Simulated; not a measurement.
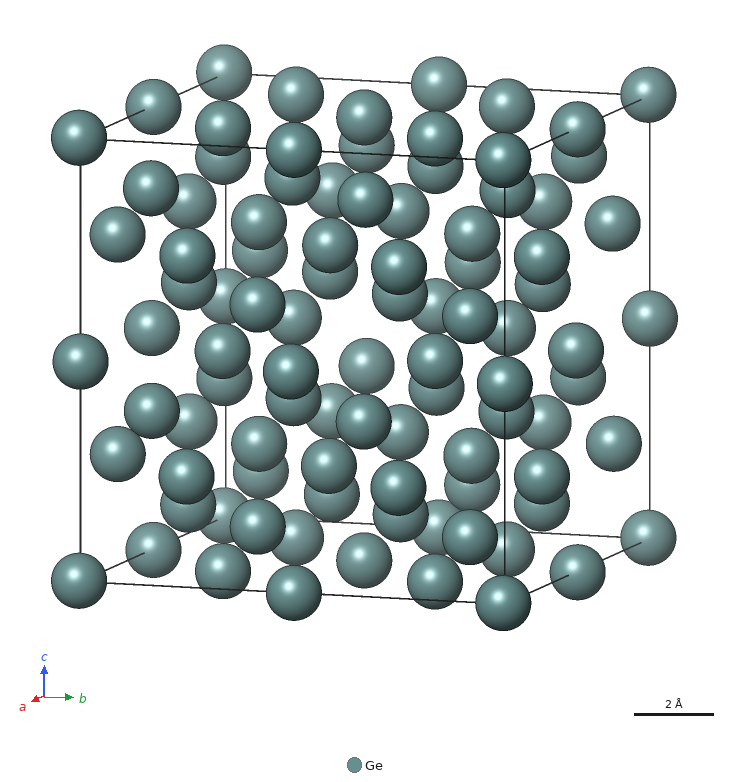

The starting structure (spheres-only view of the cell of the calculation, seen slightly off an axis). An atom can appear more than once, as a periodic image.

# Geometry relaxation of Ge63 (part 1 of 2)

Ge63 (defect cell, 63 atoms in the cell), computed with DFT, PBEsol, PAW, plane waves.

Input file:
```yaml
crystal:
  lattice:
    - [11.351184, 0.000000, 0.000000]
    - [0.000000, 11.351184, 0.000000]
    - [0.000000, 0.000000, 11.351184]
  atoms:
    - { symbol: Ge, position: [0.999592, 0.996407, 0.001859] }
    - { symbol: Ge, position: [0.001931, 0.000813, 0.497186] }
    - { symbol: Ge, position: [0.002337, 0.503809, 0.000605] }
    - { symbol: Ge, position: [0.003421, 0.496963, 0.500006] }
    - { symbol: Ge, position: [0.499641, 0.000822, 0.997932] }
    - { symbol: Ge, position: [0.502173, 0.997728, 0.498954] }
    - { symbol: Ge, position: [0.504812, 0.499392, 0.000177] }
    - { symbol: Ge, position: [0.122759, 0.124849, 0.126752] }
    - { symbol: Ge, position: [0.122704, 0.122887, 0.624844] }
    - { symbol: Ge, position: [0.130382, 0.625831, 0.122155] }
    - { symbol: Ge, position: [0.122885, 0.624568, 0.623138] }
    - { symbol: Ge, position: [0.624071, 0.125255, 0.124777] }
    - { symbol: Ge, position: [0.624857, 0.127233, 0.626851] }
    - { symbol: Ge, position: [0.624553, 0.626418, 0.128430] }
    - { symbol: Ge, position: [0.624445, 0.624410, 0.626592] }
    - { symbol: Ge, position: [0.247426, 0.250538, 0.001311] }
    - { symbol: Ge, position: [0.252102, 0.246846, 0.498072] }
    - { symbol: Ge, position: [0.250801, 0.748833, 0.000229] }
    - { symbol: Ge, position: [0.253026, 0.752009, 0.500312] }
    - { symbol: Ge, position: [0.752227, 0.251152, 0.999872] }
    - { symbol: Ge, position: [0.749164, 0.249099, 0.496277] }
    - { symbol: Ge, position: [0.751437, 0.750554, 0.001626] }
    - { symbol: Ge, position: [0.745254, 0.748689, 0.498475] }
    - { symbol: Ge, position: [0.374193, 0.378326, 0.124534] }
    - { symbol: Ge, position: [0.375984, 0.374855, 0.626817] }
    - { symbol: Ge, position: [0.374778, 0.873836, 0.128426] }
    - { symbol: Ge, position: [0.372620, 0.875005, 0.623131] }
    - { symbol: Ge, position: [0.877489, 0.375825, 0.125236] }
    - { symbol: Ge, position: [0.874806, 0.374403, 0.626023] }
    - { symbol: Ge, position: [0.875111, 0.875281, 0.126218] }
    - { symbol: Ge, position: [0.873651, 0.875071, 0.624995] }
    - { symbol: Ge, position: [0.248355, 0.000011, 0.250929] }
    - { symbol: Ge, position: [0.253043, 0.998878, 0.748313] }
    - { symbol: Ge, position: [0.248797, 0.498133, 0.251828] }
    - { symbol: Ge, position: [0.250929, 0.500470, 0.751464] }
    - { symbol: Ge, position: [0.749486, 0.002093, 0.251180] }
    - { symbol: Ge, position: [0.749478, 0.001794, 0.746765] }
    - { symbol: Ge, position: [0.751551, 0.500568, 0.249958] }
    - { symbol: Ge, position: [0.753251, 0.504152, 0.748507] }
    - { symbol: Ge, position: [0.371587, 0.123943, 0.372963] }
    - { symbol: Ge, position: [0.379542, 0.123999, 0.873792] }
    - { symbol: Ge, position: [0.377019, 0.626127, 0.377523] }
    - { symbol: Ge, position: [0.374290, 0.622621, 0.877440] }
    - { symbol: Ge, position: [0.873582, 0.124875, 0.373319] }
    - { symbol: Ge, position: [0.876581, 0.123904, 0.876088] }
    - { symbol: Ge, position: [0.878334, 0.626004, 0.375148] }
    - { symbol: Ge, position: [0.873410, 0.627997, 0.875225] }
    - { symbol: Ge, position: [0.999251, 0.249824, 0.249857] }
    - { symbol: Ge, position: [0.995762, 0.250460, 0.747881] }
    - { symbol: Ge, position: [0.000774, 0.749650, 0.249822] }
    - { symbol: Ge, position: [0.000944, 0.751296, 0.748507] }
    - { symbol: Ge, position: [0.500534, 0.250329, 0.250179] }
    - { symbol: Ge, position: [0.496035, 0.248196, 0.749852] }
    - { symbol: Ge, position: [0.504000, 0.751680, 0.248990] }
    - { symbol: Ge, position: [0.499985, 0.752391, 0.749653] }
    - { symbol: Ge, position: [0.122166, 0.374271, 0.376480] }
    - { symbol: Ge, position: [0.123754, 0.374860, 0.874805] }
    - { symbol: Ge, position: [0.122654, 0.873022, 0.375936] }
    - { symbol: Ge, position: [0.121641, 0.874766, 0.876236] }
    - { symbol: Ge, position: [0.625533, 0.374269, 0.377804] }
    - { symbol: Ge, position: [0.625646, 0.371264, 0.875467] }
    - { symbol: Ge, position: [0.625736, 0.876045, 0.373426] }
    - { symbol: Ge, position: [0.625141, 0.878392, 0.872923] }
  symmetry: { detect: false }
kpoints:
  mp_grid: { grid: [1, 1, 1], shift: [0.25, 0.25, 0.25] }
hamiltonian:
  xc: pbesol
scf:
  occupations: { method: fermi_dirac, width: 0.01 }
relax:
  f_tol: 0.03
  max_steps: 80
  escape_saddle: false
  adjacent_minimum: "off"
output:
  forces: true
  eigenvalues: true
  populations: true
```

Command:
```bash
dft run in.yaml --threads 4 --pin off --max-ram 61750MiB --runs-dir r --events-out ev --progress --plain --backend cuda --devices 0, --max-vram 37GiB
```

Output:
```
Pseudopotentials: kind: paw
Functional definition: PBEsol
  exchange = pbesol_x
  correlation = pbesol_c
Crystal: 63 atoms, lattice volume = 1462.593 Å³
Basis set: ecut = 420 eV, 28425 PW (Γ), exchange–correlation on 160×160×160 points (8 copies of the dense FFT grid, shifted against one another)
Bands: 530, of which v1, the nominal top of the filled ones, is band 441 counted from 1 (440 counted from 0)
Symmetry: 1 space group operations
k-points: 1
Non-local potential: Ge, projectors of the file, l = 0: 2, l = 1: 2, l = 2: 3, l = 3: 1
PAW form: soft (Blöchl's): semilocal exchange-correlation on the pseudo side does not see the compensation charge
PAW frozen core: Ge, regenerated for the run's functional, and the local potential with it (the file was generated under x = pbe(κ = 0.804, μ = 0.2195149727645171), c = pbe(β = 0.06672455060314922))
PAW one-centre angular grid: Ge, 590 points (default); XC on 64 Gauss nodes
Initial density: superposition of atomic densities (neutral atoms: chi_scale 0, normalization atom), corrected by the library's trained network
Initial wavefunctions: pseudopotential atomic-orbital guess
Functional: x = pbesol(κ = 0.804, μ = 0.12345679012345678), c = pbesol(β = 0.046)
SCF iter   1: F=—  HF=-267967.042916 eV  |F-HF|=—  |Δ(HF+E_count)|=         —  Δρ=5.33e-3  dr2=1.33e0  ethr=1.77e-3  ⟨swp⟩=6.0  Hψ=1888  notcnv=0
preconditioner: auto → Resta (q_TF=auto, 2.508 Å⁻¹)  ε∞=2.7  [insulator: Δε(μ)=0.657 eV  Ē_g=22.252 eV  σ=0.010 eV  W_gap=1.00  n_scr=388 (ndim 8)  ℏωp=28.8 eV  f_vac=0.076  D(μ)=0.00/eV (n_scr^D=0)  ε∞_Penn≈2.7]
SCF iter   2: F=—  HF=-267966.756816 eV  |F-HF|=—  |Δ(HF+E_count)|=   2.86e-1  Δρ=2.67e-3  dr2=2.41e-1  ethr=1.50e-4  ⟨swp⟩=2.0  Hψ=624  notcnv=0  defer=82
SCF iter   3: F=—  HF=-267966.729915 eV  |F-HF|=—  |Δ(HF+E_count)|=   2.69e-2  Δρ=1.44e-3  dr2=8.90e-2  ethr=2.73e-5  ⟨swp⟩=2.0  Hψ=586  notcnv=0  defer=82
SCF iter   4: F=—  HF=-267966.723104 eV  |F-HF|=—  |Δ(HF+E_count)|=   6.81e-3  Δρ=5.96e-4  dr2=1.63e-2  ethr=1.01e-5  ⟨swp⟩=2.0  Hψ=550  notcnv=0  defer=82
SCF iter   5: F=—  HF=-267966.721968 eV  |F-HF|=—  |Δ(HF+E_count)|=   1.14e-3  Δρ=2.58e-4  dr2=4.05e-3  ethr=1.85e-6  ⟨swp⟩=2.0  Hψ=668  notcnv=0  defer=82
SCF iter   6: F=—  HF=-267966.722020 eV  |F-HF|=—  |Δ(HF+E_count)|=   5.21e-5  Δρ=1.09e-4  dr2=4.39e-4  ethr=4.59e-7  ⟨swp⟩=2.0  Hψ=543  notcnv=0  defer=82
SCF iter   7: F=—  HF=-267966.722135 eV  |F-HF|=—  |Δ(HF+E_count)|=   1.15e-4  Δρ=5.32e-5  dr2=5.05e-5  ethr=4.98e-8  ⟨swp⟩=2.0  Hψ=579  notcnv=0  defer=82
SCF iter   8: F=-267966.722178 eV  HF=-267966.722179 eV  |F-HF|=9.76e-7  |Δ(HF+E_count)|=   4.46e-5  Δρ=1.98e-5  dr2=1.08e-5  ethr=2.55e-9  ⟨swp⟩=9.0  Hψ=2492  notcnv=0
SCF 1 converged in 8 iterations: F = -267966.722178 eV  dr2 = 1.08e-5
  greatest PAW one-centre occupation: 0.998 electrons in one spin orbital (limit 2), on the Ge atom at site 59 (counted from 0), in its partial waves of l = 2
relax step   1: F+E_penalty+E_count = -267966.72217833 eV  Δ(F+E_penalty+E_count) = +0.000e0 eV  max|allowed force component| = 1.193e0 eV/Å  Δτ_max = 0.0000 Å  (8 SCF iters, dr2 threshold 2.25e-5 eV, accepted)
Initial density: handed on by an earlier stage of this run
Initial wavefunctions: those handed on with the density
iter 1 solved again at ethr=1.13e-5 eV; its pass at ethr=3.10e-3 eV (dr2=9.93e-2 eV) is discarded
SCF iter   1: F=—  HF=-267967.630189 eV  |F-HF|=—  |Δ(HF+E_count)|=         —  Δρ=2.94e-3  dr2=1.01e-1  ethr=1.13e-5  ⟨swp⟩=2.0  Hψ=1532  notcnv=0  defer=82
preconditioner: auto → Resta (q_TF=auto, 2.508 Å⁻¹)  ε∞=2.7  [insulator: Δε(μ)=0.517 eV  Ē_g=22.301 eV  σ=0.010 eV  W_gap=1.00  n_scr=388 (ndim 8)  ℏωp=28.8 eV  f_vac=0.057  D(μ)=0.00/eV (n_scr^D=0)  ε∞_Penn≈2.7]
SCF iter   2: F=—  HF=-267967.616665 eV  |F-HF|=—  |Δ(HF+E_count)|=   1.35e-2  Δρ=1.53e-3  dr2=2.23e-2  ethr=1.13e-5  ⟨swp⟩=3.0  Hψ=569  notcnv=0  defer=82
SCF iter   3: F=—  HF=-267967.616756 eV  |F-HF|=—  |Δ(HF+E_count)|=   9.10e-5  Δρ=6.88e-4  dr2=1.42e-2  ethr=2.53e-6  ⟨swp⟩=2.0  Hψ=664  notcnv=0  defer=82
SCF iter   4: F=—  HF=-267967.615712 eV  |F-HF|=—  |Δ(HF+E_count)|=   1.04e-3  Δρ=1.91e-4  dr2=1.65e-3  ethr=1.61e-6  ⟨swp⟩=3.0  Hψ=523  notcnv=0  defer=82
SCF iter   5: F=—  HF=-267967.615584 eV  |F-HF|=—  |Δ(HF+E_count)|=   1.28e-4  Δρ=6.14e-5  dr2=1.07e-4  ethr=1.88e-7  ⟨swp⟩=2.0  Hψ=579  notcnv=0  defer=82
SCF iter   6: F=-267967.615572 eV  HF=-267967.615584 eV  |F-HF|=1.15e-5  |Δ(HF+E_count)|=   3.98e-7  Δρ=2.37e-5  dr2=2.22e-5  ethr=1.01e-8  ⟨swp⟩=8.0  Hψ=2378  notcnv=0
SCF 2 converged in 6 iterations: F = -267967.615572 eV  dr2 = 2.22e-5
  greatest PAW one-centre occupation: 0.998 electrons in one spin orbital (limit 2), on the Ge atom at site 24 (counted from 0), in its partial waves of l = 2
relax step   2: F+E_penalty+E_count = -267967.61557214 eV  Δ(F+E_penalty+E_count) = -8.934e-1 eV  max|allowed force component| = 6.672e-1 eV/Å  Δτ_max = 0.1949 Å  (6 SCF iters, dr2 threshold 8.89e-5 eV, accepted)
SCF iter   1: F=—  HF=-267967.929305 eV  |F-HF|=—  |Δ(HF+E_count)|=         —  Δρ=2.13e-3  dr2=6.12e-2  ethr=7.19e-5  ⟨swp⟩=6.0  Hψ=881  notcnv=0  defer=82
preconditioner: auto → Resta (q_TF=auto, 2.508 Å⁻¹)  ε∞=2.7  [insulator: Δε(μ)=0.616 eV  Ē_g=22.294 eV  σ=0.010 eV  W_gap=1.00  n_scr=388 (ndim 8)  ℏωp=28.8 eV  f_vac=0.056  D(μ)=0.00/eV (n_scr^D=0)  ε∞_Penn≈2.7]
relax step   3: F+E_penalty+E_count = -267967.91983140 eV  Δ(F+E_penalty+E_count) = -3.043e-1 eV  max|allowed force component| = 3.681e-1 eV/Å  Δτ_max = 0.1950 Å  (6 SCF iters, dr2 threshold 2.78e-5 eV, accepted)
preconditioner: auto → Resta (q_TF=auto, 2.508 Å⁻¹)  ε∞=2.7  [insulator: Δε(μ)=0.566 eV  Ē_g=22.277 eV  σ=0.010 eV  W_gap=1.00  n_scr=388 (ndim 8)  ℏωp=28.8 eV  f_vac=0.056  D(μ)=0.00/eV (n_scr^D=0)  ε∞_Penn≈2.7]
SCF 4 converged in 6 iterations: F = -267968.088408 eV  dr2 = 2.26e-5
  greatest PAW one-centre occupation: 0.998 electrons in one spin orbital (limit 2), on the Ge atom at site 41 (counted from 0), in its partial waves of l = 2
relax step   4: F+E_penalty+E_count = -267968.08840803 eV  Δ(F+E_penalty+E_count) = -1.686e-1 eV  max|allowed force component| = 1.434e-1 eV/Å  Δτ_max = 0.1960 Å  (6 SCF iters, dr2 threshold 4.12e-5 eV, accepted)
SCF iter   1: F=—  HF=-267968.153427 eV  |F-HF|=—  |Δ(HF+E_count)|=         —  Δρ=2.34e-3  dr2=9.40e-2  ethr=9.25e-5  ⟨swp⟩=5.0  Hψ=899  notcnv=0  defer=82
preconditioner: auto → Resta (q_TF=auto, 2.508 Å⁻¹)  ε∞=2.7  [insulator: Δε(μ)=0.525 eV  Ē_g=22.266 eV  σ=0.010 eV  W_gap=1.00  n_scr=388 (ndim 8)  ℏωp=28.8 eV  f_vac=0.055  D(μ)=0.00/eV (n_scr^D=0)  ε∞_Penn≈2.7]
SCF iter   2: F=—  HF=-267968.143101 eV  |F-HF|=—  |Δ(HF+E_count)|=   1.03e-2  Δρ=1.23e-3  dr2=3.56e-2  ethr=1.07e-5  ⟨swp⟩=2.0  Hψ=663  notcnv=0  defer=82
SCF iter   3: F=—  HF=-267968.141865 eV  |F-HF|=—  |Δ(HF+E_count)|=   1.24e-3  Δρ=7.60e-4  dr2=1.38e-2  ethr=4.03e-6  ⟨swp⟩=3.0  Hψ=554  notcnv=0  defer=82
SCF iter   4: F=—  HF=-267968.142266 eV  |F-HF|=—  |Δ(HF+E_count)|=   4.01e-4  Δρ=2.12e-4  dr2=1.43e-3  ethr=1.57e-6  ⟨swp⟩=3.0  Hψ=523  notcnv=0  defer=82
SCF iter   5: F=—  HF=-267968.140746 eV  |F-HF|=—  |Δ(HF+E_count)|=   1.52e-3  Δρ=6.75e-5  dr2=1.21e-4  ethr=1.62e-7  ⟨swp⟩=2.0  Hψ=661  notcnv=0  defer=82
SCF iter   6: F=—  HF=-267968.140744 eV  |F-HF|=—  |Δ(HF+E_count)|=   1.98e-6  Δρ=2.78e-5  dr2=1.91e-5  ethr=1.37e-8  ⟨swp⟩=2.0  Hψ=543  notcnv=0  defer=82
SCF iter   7: F=-267968.140746 eV  HF=-267968.140745 eV  |F-HF|=8.24e-7  |Δ(HF+E_count)|=   1.12e-6  Δρ=1.11e-5  dr2=1.61e-6  ethr=3.54e-10  ⟨swp⟩=8.0  Hψ=2164  notcnv=0
SCF 5 converged in 7 iterations: F = -267968.140746 eV  dr2 = 1.61e-6
relax step   5: F+E_penalty+E_count = -267968.14074606 eV  Δ(F+E_penalty+E_count) = -5.234e-2 eV  max|allowed force component| = 4.786e-2 eV/Å  Δτ_max = 0.1569 Å  (7 SCF iters, dr2 threshold 3.12e-6 eV, accepted)
SCF iter   1: F=—  HF=-267968.142303 eV  |F-HF|=—  |Δ(HF+E_count)|=         —  Δρ=3.96e-4  dr2=2.14e-3  ethr=2.17e-6  ⟨swp⟩=3.0  Hψ=762  notcnv=0  defer=82
preconditioner: auto → Resta (q_TF=auto, 2.508 Å⁻¹)  ε∞=2.7  [insulator: Δε(μ)=0.526 eV  Ē_g=22.265 eV  σ=0.010 eV  W_gap=1.00  n_scr=388 (ndim 8)  ℏωp=28.8 eV  f_vac=0.055  D(μ)=0.00/eV (n_scr^D=0)  ε∞_Penn≈2.7]
SCF iter   2: F=—  HF=-267968.142068 eV  |F-HF|=—  |Δ(HF+E_count)|=   2.35e-4  Δρ=2.00e-4  dr2=7.69e-4  ethr=2.43e-7  ⟨swp⟩=2.0  Hψ=614  notcnv=0  defer=82
SCF iter   3: F=—  HF=-267968.142053 eV  |F-HF|=—  |Δ(HF+E_count)|=   1.45e-5  Δρ=1.18e-4  dr2=4.74e-4  ethr=8.72e-8  ⟨swp⟩=2.0  Hψ=543  notcnv=0  defer=82
SCF iter   4: F=—  HF=-267968.141983 eV  |F-HF|=—  |Δ(HF+E_count)|=   7.01e-5  Δρ=2.86e-5  dr2=2.47e-5  ethr=5.37e-8  ⟨swp⟩=2.0  Hψ=515  notcnv=0  defer=82
SCF iter   5: F=—  HF=-267968.143671 eV  |F-HF|=—  |Δ(HF+E_count)|=   1.69e-3  Δρ=9.17e-6  dr2=2.88e-6  ethr=2.80e-9  ⟨swp⟩=2.0  Hψ=579  notcnv=0  defer=82
SCF iter   6: F=—  HF=-267968.143671 eV  |F-HF|=—  |Δ(HF+E_count)|=   9.89e-8  Δρ=4.31e-6  dr2=5.06e-7  ethr=3.26e-10  ⟨swp⟩=2.0  Hψ=540  notcnv=0  defer=82
SCF iter   7: F=-267968.143671 eV  HF=-267968.143671 eV  |F-HF|=1.64e-8  |Δ(HF+E_count)|=   2.42e-8  Δρ=1.93e-6  dr2=5.48e-8  ethr=1.13e-11  ⟨swp⟩=8.0  Hψ=1992  notcnv=0
SCF 6 converged in 7 iterations: F = -267968.143671 eV  dr2 = 5.48e-8
relax step   6: F+E_penalty+E_count = -267968.14367082 eV  Δ(F+E_penalty+E_count) = -2.925e-3 eV  max|allowed force component| = 1.500e-2 eV/Å  Δτ_max = 0.0133 Å  (7 SCF iters, accepted)
```

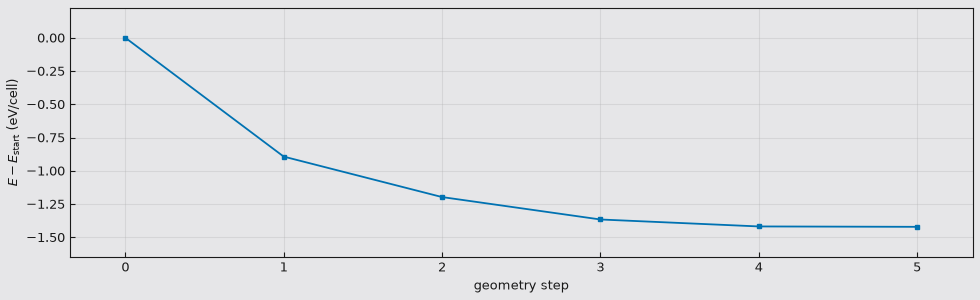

Progress of the relaxation, step by step (the first geometry is step 0 here and step 1 in the log).

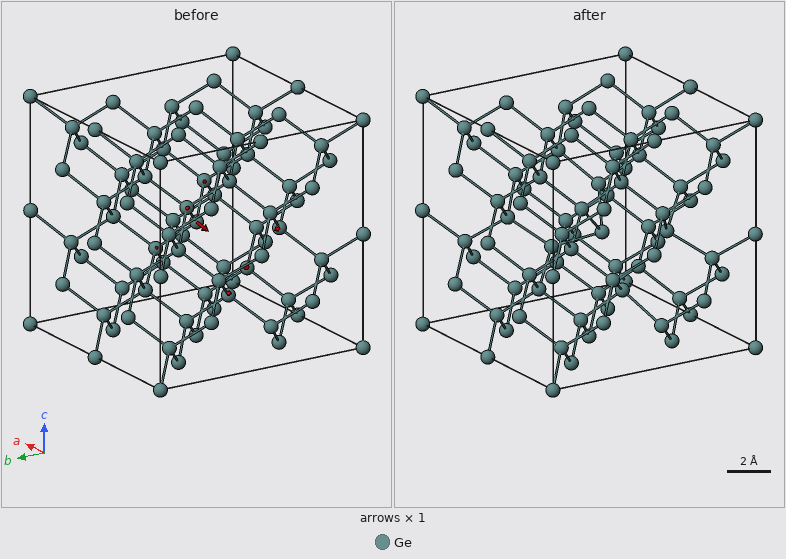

Before (left) and after (right) the relaxation, at one scale (ball-and-stick view of the cell of the calculation (origin shifted), seen at an oblique angle). The red arrows give the displacements, at true length. The largest move is that of Ge15, 0.76 Å. The cell doesn't change. Distances before and after: Ge15–Ge39 2.432 → 2.603 Å, Ge15–Ge23 2.447 → 2.603 Å, Ge15–Ge55 2.461 → 2.603 Å, Ge41–Ge53 2.391 → 2.508 Å. Among the angles that change: Ge15–Ge23–Ge31 108.4° → 127.9°, Ge39–Ge15–Ge55 110.7° → 91.3°, Ge15–Ge55–Ge63 109.6° → 127.9°. After 5 geometry steps the energy has fallen by 1.421 eV per cell of the calculation. Largest force component: 1.2 eV/Å at the start, 0.015 eV/Å at the end. (Atoms are counted from 1 in the order of the input.)

Time and hardware: the PBEsol relaxation behind this (63 atoms in its input) needed 12 s (wall time) on one NVIDIA H100 GPU, with 4 threads of AMD EPYC 7R13. The host was shared, and the program was a development build.
